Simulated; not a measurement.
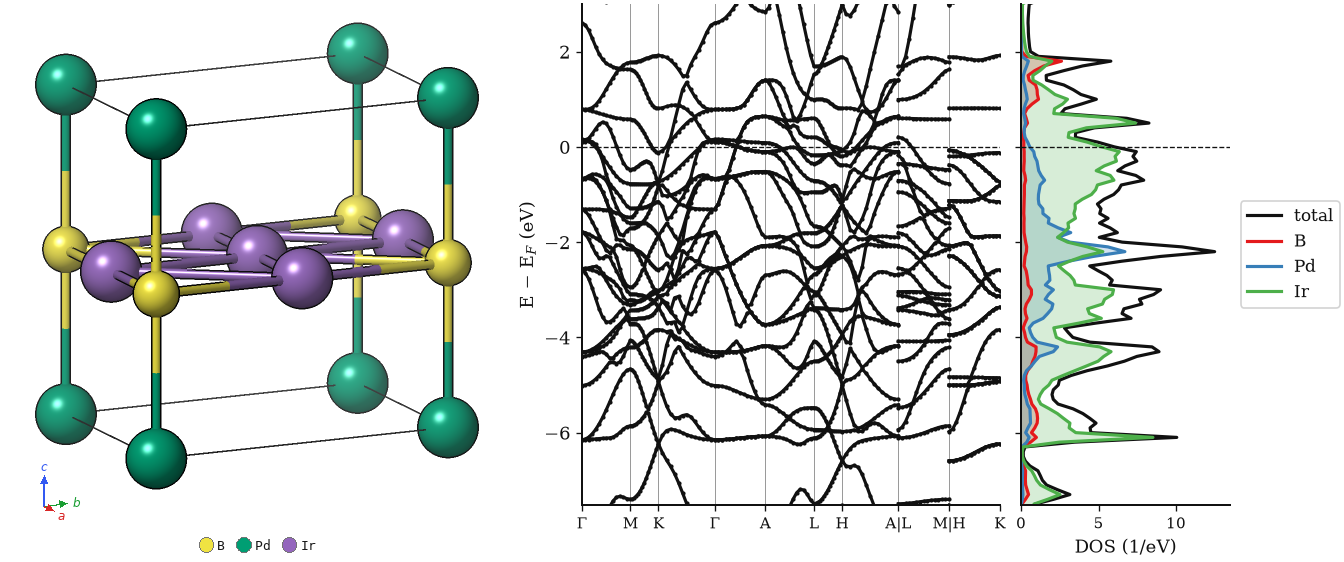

Write a caption that states what the plot shows.

Band structure and density of states of BIr$_{3}$Pd, space group P6/mmm, 5 atoms in the cell, beside the structure. Method: DFT PBE, scalar-relativistic, plane waves, PAW, no spin polarisation, 12×12×10 k mesh, 420 eV cutoff. Energies are counted from the Fermi level. The partial curves are projected on Löwdin-orthogonalised atomic shells.

A metal: bands cross the Fermi level along this path. At Γ the nearest levels lie 0.66 eV below and 0.10 eV above the Fermi level. The density of states at the Fermi level isn't well fixed here: it changes fast, and within 0.3 eV it runs from 3.5 to 7.5 per eV and cell. By projected weight, the states within 0.3 eV of the Fermi level are Ir (85 %).

The structure is an invented one, so it need not be a known or stable phase. Spin-orbit coupling is left out, which matters for Ir.

Timing: the PBE single point behind this (5 atoms in its input) took 2.2 min of wall time on one thread of AMD EPYC 7R43 (Zen 3), with a peak memory of 0.79 GiB. The host was shared with other jobs. The program was a development build.
